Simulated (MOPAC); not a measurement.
**CH5AlINSi: frequency calculation (part 1 of 3)**

System: CH5AlINSi.
Method: PM3, closed shell, COSMO solvent acetonitrile (MOPAC 23.2.5).

The geometry was optimised with PM3.

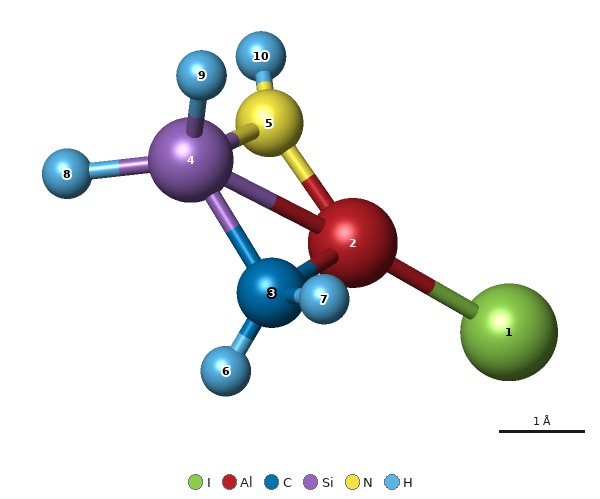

**Figure 1.** The input geometry (ball-and-stick view, seen at a tilt; atoms are numbered from 1 in the order of the input). Sticks mark near contacts.

**Key numbers**

| quantity | value |
| --- | --- |
| outcome | converged |
| heat of formation | −48.79 kcal/mol |
| basis functions | 25 |
| zero-point energy | 0.059968 hartree |
| wavenumbers, lowest and highest | 76 and 3585 cm⁻¹ |
| hardware | 1 thread of Arm Neoverse N1, 60 GiB of memory available, shared host |
| wall time | 0.95 s |
| peak memory | 0.071 GiB |

**Remarks**

MOPAC's energies along a path are heats of formation.

**Input file (input.mop)**
```
PM3 THERMO(200,400,100) FORCE EPS=35.7 PRECISE AUX(PRECISION=9) THREADS=1


I      0.455184 1    -2.067690 1    -3.268003 1
Al     0.008825 1    -0.662233 1    -1.254187 1
C      0.871912 1    -0.631688 1     0.524741 1
Si    -0.365122 1     0.713678 1     0.892478 1
N     -1.080875 1     0.595772 1    -0.754495 1
H      0.771113 1    -1.559499 1     1.084776 1
H      1.921832 1    -0.346257 1     0.509191 1
H     -1.346428 1     0.416379 1     1.986624 1
H      0.211912 1     2.064635 1     1.193245 1
H     -1.826898 1     1.110986 1    -1.132147 1
```

Launch command:
```bash
mopac input.mop
```

**Log**
```
MOPAC v23.2.5
PM3 CALCULATION RESULTS

 *  PM3        - The PM3 Hamiltonian to be used
 *  EPS=35.7   - USE COSMO IMPLICIT SOLVATION MODEL
 *  PRECISE    - TIGHTER CRITERIA TO BE USED
 *  FORCE      - FORCE CALCULATION SPECIFIED
 *  THREADS=1  - MULTI-THREADING NOT USED
 *  AUX        - OUTPUT AUXILIARY INFORMATION
 *  THERMO     - THERMODYNAMIC QUANTITIES TO BE CALCULATED
PM3 THERMO(200,400,100) FORCE EPS=35.7 PRECISE AUX(PRECISION=9) THREADS=1

   ATOM   CHEMICAL          X               Y               Z
  NUMBER   SYMBOL      (ANGSTROMS)     (ANGSTROMS)     (ANGSTROMS)

     1       I          0.45518400  *  -2.06769000  *  -3.26800300  *
     2      Al          0.00882500  *  -0.66223300  *  -1.25418700  *
     3       C          0.87191200  *  -0.63168800  *   0.52474100  *
     4      Si         -0.36512200  *   0.71367800  *   0.89247800  *
     5       N         -1.08087500  *   0.59577200  *  -0.75449500  *
     6       H          0.77111300  *  -1.55949900  *   1.08477600  *
     7       H          1.92183200  *  -0.34625700  *   0.50919100  *
     8       H         -1.34642800  *   0.41637900  *   1.98662400  *
     9       H          0.21191200  *   2.06463500  *   1.19324500  *
    10       H         -1.82689800  *   1.11098600  *  -1.13214700  *

          CARTESIAN COORDINATES

    NO.       ATOM           X           Y           Z

     1         I          0.4552     -2.0677     -3.2680
     2        Al          0.0088     -0.6622     -1.2542
     3         C          0.8719     -0.6317      0.5247
     4        Si         -0.3651      0.7137      0.8925
     5         N         -1.0809      0.5958     -0.7545
     6         H          0.7711     -1.5595      1.0848
     7         H          1.9218     -0.3463      0.5092
     8         H         -1.3464      0.4164      1.9866
     9         H          0.2119      2.0646      1.1932
    10         H         -1.8269      1.1110     -1.1321

           Empirical Formula: C H5 N I Al Si  =    10 atoms

      MOLECULAR POINT GROUP   :   Cs

      RHF CALCULATION, NO. OF DOUBLY OCCUPIED LEVELS = 14

          HEAT OF FORMATION =     -48.787108 KCALS/MOLE

          CARTESIAN COORDINATE DERIVATIVES

   NUMBER  ATOM         X            Y            Z

     1       I      0.168347     0.300179    -0.053542
     2      Al     -0.171906    -0.263038     0.201100
     3       C      0.029845    -0.032266    -0.025648
     4      Si     -0.005190     0.034058     0.045199
     5       N     -0.025354     0.132824    -0.074435
     6       H      0.017310     0.005250    -0.044563
     7       H      0.020254    -0.003963    -0.047246
     8       H     -0.009905    -0.030260     0.011639
     9       H     -0.004907    -0.004311    -0.019744
    10       H     -0.018494    -0.138473     0.007240

 DIPOLE           X         Y         Z       TOTAL
 POINT-CHG.     7.937    -2.034    -0.036     8.194
 HYBRID        -0.304    -0.370     0.000     0.479
 SUM            7.633    -2.405    -0.036     8.003

          GRADIENT NORM =   0.56237

          TIME FOR SCF CALCULATION =    0.01

          TIME FOR DERIVATIVES     =    0.01

          MOLECULAR WEIGHT =  213.03

          ROTATIONAL CONSTANTS IN CM(-1)

          A =    0.26826830   B =    0.01941500   C =    0.01828095

           PRINCIPAL MOMENTS OF INERTIA IN UNITS OF 10**(-40)*GRAM-CM**2

          A =      104.3461   B =     1441.8109   C =     1531.2524

          ORIENTATION OF MOLECULE IN FORCE CALCULATION

    NO.       ATOM         X         Y         Z

     1          I      -1.5589   -0.0370    0.0040
     2         Al       0.9371   -0.0370    0.0040
     3          C       2.2352    1.4547    0.0040
     4         Si       3.5107    0.0952   -0.0124
     5          N       2.2435   -1.1827   -0.0188
     6          H       2.1827    2.0910   -0.8775
     7          H       2.1956    2.0839    0.8909
     8          H       4.4016    0.0509   -1.2178
     9          H       4.4109    0.0320    1.1852
    10          H       2.3623   -2.1575   -0.0326

    FIRST DERIVATIVES WILL BE USED IN THE CALCULATION OF SECOND DERIVATIVES

          ESTIMATED TIME TO COMPLETE CALCULATION =        2.34 SECONDS

    FOR POINT-GROUP Cs   THERE ARE   2 UNIQUE SYMMETRY FUNCTIONS.

 STEP:   1 TIME =     0.04 SECS, INTEGRAL =      0.04 TIME LEFT: 172799.95
 STEP:   2 TIME =     0.04 SECS, INTEGRAL =      0.07 TIME LEFT: 172799.91
 STEP:   3 TIME =     0.03 SECS, INTEGRAL =      0.10 TIME LEFT: 172799.88
 STEP:   4 TIME =     0.04 SECS, INTEGRAL =      0.14 TIME LEFT: 172799.84
 STEP:   5 TIME =     0.04 SECS, INTEGRAL =      0.17 TIME LEFT: 172799.81
 STEP:   6 TIME =     0.04 SECS, INTEGRAL =      0.21 TIME LEFT: 172799.77
 STEP:   7 TIME =     0.04 SECS, INTEGRAL =      0.25 TIME LEFT: 172799.73
 STEP:   8 TIME =     0.04 SECS, INTEGRAL =      0.28 TIME LEFT: 172799.70
 STEP:   9 TIME =     0.03 SECS, INTEGRAL =      0.31 TIME LEFT: 172799.67
 STEP:  10 TIME =     0.04 SECS, INTEGRAL =      0.35 TIME LEFT: 172799.63
 STEP:  11 TIME =     0.04 SECS, INTEGRAL =      0.39 TIME LEFT: 172799.59
 STEP:  12 TIME =     0.04 SECS, INTEGRAL =      0.42 TIME LEFT: 172799.56
 STEP:  13 TIME =     0.04 SECS, INTEGRAL =      0.46 TIME LEFT: 172799.52
 STEP:  14 TIME =     0.03 SECS, INTEGRAL =      0.49 TIME LEFT: 172799.49
 STEP:  15 TIME =     0.04 SECS, INTEGRAL =      0.52 TIME LEFT: 172799.46
 STEP:  16 TIME =     0.04 SECS, INTEGRAL =      0.56 TIME LEFT: 172799.42
 STEP:  17 TIME =     0.03 SECS, INTEGRAL =      0.59 TIME LEFT: 172799.39
 STEP:  18 TIME =     0.03 SECS, INTEGRAL =      0.62 TIME LEFT: 172799.36
 STEP:  19                       INTEGRAL =      0.62 TIME LEFT: 172799.36
 STEP:  20                       INTEGRAL =      0.62 TIME LEFT: 172799.36
 STEP:  21                       INTEGRAL =      0.62 TIME LEFT: 172799.36
 STEP:  22 TIME =     0.04 SECS, INTEGRAL =      0.66 TIME LEFT: 172799.32
 STEP:  23 TIME =     0.04 SECS, INTEGRAL =      0.69 TIME LEFT: 172799.29
 STEP:  24 TIME =     0.04 SECS, INTEGRAL =      0.73 TIME LEFT: 172799.25
 STEP:  25                       INTEGRAL =      0.73 TIME LEFT: 172799.25
 STEP:  26                       INTEGRAL =      0.73 TIME LEFT: 172799.25
 STEP:  27                       INTEGRAL =      0.73 TIME LEFT: 172799.25
 STEP:  28 TIME =     0.04 SECS, INTEGRAL =      0.76 TIME LEFT: 172799.22
 STEP:  29 TIME =     0.03 SECS, INTEGRAL =      0.79 TIME LEFT: 172799.19
 STEP:  30 TIME =     0.04 SECS, INTEGRAL =      0.83 TIME LEFT: 172799.15

(To convert to Hartree/Bohr^2, multiply by (10^(-21) x N x a0^2)/(4.184 x 627.51) =  0.0642)

           FORCE MATRIX IN MILLIDYNES/ANGSTROM

                  I  1      Al  2       C  3      Si  4       N  5       H  6
 ------------------------------------------------------------------------------
     I    1   2.404455
    Al    2   2.363056   8.140380
     C    3   0.063203   0.321758   9.585188
    Si    4   0.034032   1.795359   1.487844   8.320094
     N    5   0.066914   4.438294   0.569431   3.601023  12.716372
     H    6   0.008426   0.408495   5.022487   0.355501   0.033288   5.703921
     H    7   0.009382   0.402687   5.029436   0.353545   0.034272   0.598298
     H    8   0.005258   0.027289   0.169551   1.969356   0.210519   0.014768
     H    9   0.006066   0.031108   0.168280   1.973438   0.212352   0.019800
     H   10   0.008495   0.451471   0.137150   0.367269   6.695531   0.027104

                  H  7       H  8       H  9       H 10
 ------------------------------------------------------
     H    7   5.703921
     H    8   0.019429   2.162023
     H    9   0.015121   0.184713   2.162023
     H   10   0.026516   0.012418   0.011777   7.195897

          HEAT OF FORMATION =     -48.787108 KCALS/MOLE

          ZERO POINT ENERGY      37.631 KCAL/MOL

           NORMAL COORDINATE ANALYSIS (Total motion = 1 Angstrom)

   Root No.       1         2         3         4         5         6         7         8

                 1 A"      1 A'      2 A"      2 A'      3 A'      3 A"      4 A'      4 A"

                  76.4      94.5     178.2     228.1     455.6     487.3     548.0     616.2

           1   -0.0001   -0.0006   -0.0000    0.0604    0.0081   -0.0000   -0.0189    0.0000
           2    0.0001   -0.0211    0.0000    0.0012   -0.0008   -0.0000    0.0001   -0.0000
           3   -0.0165   -0.0002   -0.0026   -0.0002   -0.0000   -0.0001   -0.0000    0.0001
           4    0.0004   -0.0019    0.0002   -0.0376   -0.0415    0.0000    0.1567    0.0000
           5   -0.0009    0.1222   -0.0006    0.0202   -0.0747   -0.0000    0.0370   -0.0000
           6    0.1142    0.0010    0.0714    0.0003   -0.0005    0.0021   -0.0002    0.0022
           7    0.0002    0.0839   -0.0002   -0.1340    0.1844    0.0000   -0.0431   -0.0000
           8   -0.0004    0.0323    0.0005   -0.0050    0.1428   -0.0001    0.0940    0.0000
           9    0.0497    0.0006   -0.0596    0.0005    0.0002    0.0085    0.0012   -0.0051
          10   -0.0002    0.0043    0.0001   -0.1117   -0.0751   -0.0001   -0.0661    0.0001
          11    0.0006   -0.0493   -0.0001   -0.0076    0.0244    0.0003   -0.0146   -0.0001
          12   -0.0764   -0.0004    0.0173    0.0003    0.0004   -0.0331    0.0002    0.0149
          13    0.0001   -0.0792   -0.0003   -0.0963   -0.0135    0.0000    0.0408   -0.0001
          14   -0.0004    0.0345    0.0007   -0.0294   -0.0247   -0.0001   -0.1358    0.0002
          15    0.0506   -0.0001   -0.0835   -0.0000    0.0002    0.0155   -0.0014   -0.0252
          16   -0.0634    0.1310   -0.0232   -0.1064    0.1213   -0.0385    0.0201   -0.0162
          17    0.0253    0.0371   -0.0904    0.0050    0.1012    0.0969    0.1013    0.0620
          18    0.0726    0.0006   -0.1263    0.0038   -0.0139    0.0869    0.0027    0.0451
          19    0.0640    0.1310    0.0223   -0.1064    0.1214    0.0391    0.0201    0.0165
          20   -0.0265    0.0365    0.0925    0.0049    0.1014   -0.0984    0.1011   -0.0628
          21    0.0718    0.0007   -0.1249   -0.0027    0.0137    0.0849   -0.0004    0.0439
          22   -0.1329    0.0006    0.1115   -0.1128   -0.0680    0.2407   -0.0630   -0.0865
          23   -0.0012   -0.1010    0.0098    0.0071   -0.0606   -0.0854    0.0463   -0.3448
          24   -0.1746   -0.0009    0.1001   -0.0008    0.0060    0.1590    0.0015   -0.0421
          25    0.1318    0.0004   -0.1109   -0.1128   -0.0682   -0.2396   -0.0632    0.0862
          26    0.0041   -0.1022   -0.0115    0.0068   -0.0597    0.0826    0.0460    0.3454
          27   -0.1754   -0.0006    0.1006    0.0016   -0.0065    0.1620    0.0000   -0.0367
          28    0.0001   -0.1535   -0.0005   -0.1072    0.0647    0.0002    0.0626   -0.0003
          29   -0.0005    0.0256    0.0013   -0.0298   -0.0158   -0.0006   -0.1302    0.0007
          30    0.0544   -0.0004   -0.1512   -0.0001    0.0003    0.0674   -0.0015   -0.0800

   Root No.       9        10        11        12        13        14        15        16

                 5 A'      5 A"      6 A'      6 A"      7 A"      7 A'      8 A'      9 A'

                 648.0     676.1     716.0     782.3     822.4     852.3     873.9     977.7

           1    0.0014   -0.0000    0.0011    0.0000    0.0000    0.0008    0.0002   -0.0031
           2    0.0001   -0.0000    0.0001   -0.0000   -0.0000   -0.0000   -0.0000    0.0001
           3    0.0000   -0.0000    0.0000   -0.0000   -0.0000    0.0000    0.0000   -0.0000
           4   -0.0153    0.0001   -0.0175   -0.0000   -0.0000   -0.0236   -0.0063    0.0940
           5   -0.0228   -0.0001   -0.0032    0.0000    0.0000    0.0315    0.0041   -0.0693
           6   -0.0001    0.0152    0.0000   -0.0033   -0.0022    0.0003    0.0001   -0.0009
           7   -0.0858   -0.0002    0.0011    0.0001   -0.0002   -0.0079   -0.0031   -0.0034
           8    0.1470    0.0005    0.0367   -0.0002    0.0004   -0.0200    0.0004   -0.0126
           9    0.0014   -0.0554    0.0003    0.0202   -0.0472    0.0000    0.0000   -0.0004
          10    0.0473    0.0000    0.0121    0.0000    0.0000   -0.0822   -0.0176   -0.0378
          11   -0.0493   -0.0001   -0.0394   -0.0001   -0.0001   -0.0767    0.0070   -0.0199
          12   -0.0006    0.0118   -0.0004    0.0074    0.0155   -0.0004    0.0001    0.0000
          13    0.0034   -0.0001   -0.0042   -0.0002    0.0001    0.1763   -0.0054   -0.0617
          14    0.0249    0.0003   -0.0055    0.0004   -0.0001    0.1063   -0.0200    0.1711
          15    0.0003   -0.0305   -0.0000   -0.0511    0.0155    0.0002   -0.0002    0.0021
          16   -0.0977    0.1546    0.0221   -0.1996   -0.2610    0.0496    0.0079    0.0599
          17    0.1149    0.1983    0.0259   -0.0727    0.1361   -0.0176    0.0027   -0.0122
          18   -0.0090    0.0958   -0.0040   -0.0269    0.0740   -0.0019    0.0000   -0.0022
          19   -0.0977   -0.1540    0.0221    0.1994    0.2614    0.0496    0.0079    0.0599
          20    0.1148   -0.2000    0.0259    0.0732   -0.1373   -0.0179    0.0026   -0.0118
          21    0.0113    0.0934    0.0042   -0.0270    0.0700    0.0017    0.0001    0.0006
          22    0.0431   -0.0379    0.0256   -0.0211   -0.0337   -0.0158    0.3656    0.0331
          23   -0.1870    0.0581    0.3861   -0.0218    0.0782   -0.0206   -0.0122    0.0297
          24    0.0024   -0.0208   -0.0019   -0.0091   -0.0140    0.0432    0.2736    0.0529
          25    0.0430    0.0377    0.0256    0.0211    0.0336   -0.0161    0.3638    0.0327
          26   -0.1869   -0.0577    0.3860    0.0220   -0.0779   -0.0201   -0.0075    0.0313
          27   -0.0059   -0.0220    0.0083   -0.0088   -0.0156   -0.0436   -0.2762   -0.0523
          28   -0.0037    0.0006   -0.0525    0.0014   -0.0004    0.3921   -0.0025   -0.3599
          29    0.0210   -0.0018   -0.0115   -0.0037    0.0012    0.1315   -0.0190    0.1278
          30    0.0004    0.2040    0.0001    0.4262   -0.1399   -0.0004   -0.0002    0.0029

   Root No.      17        18        19        20        21        22        23        24
```
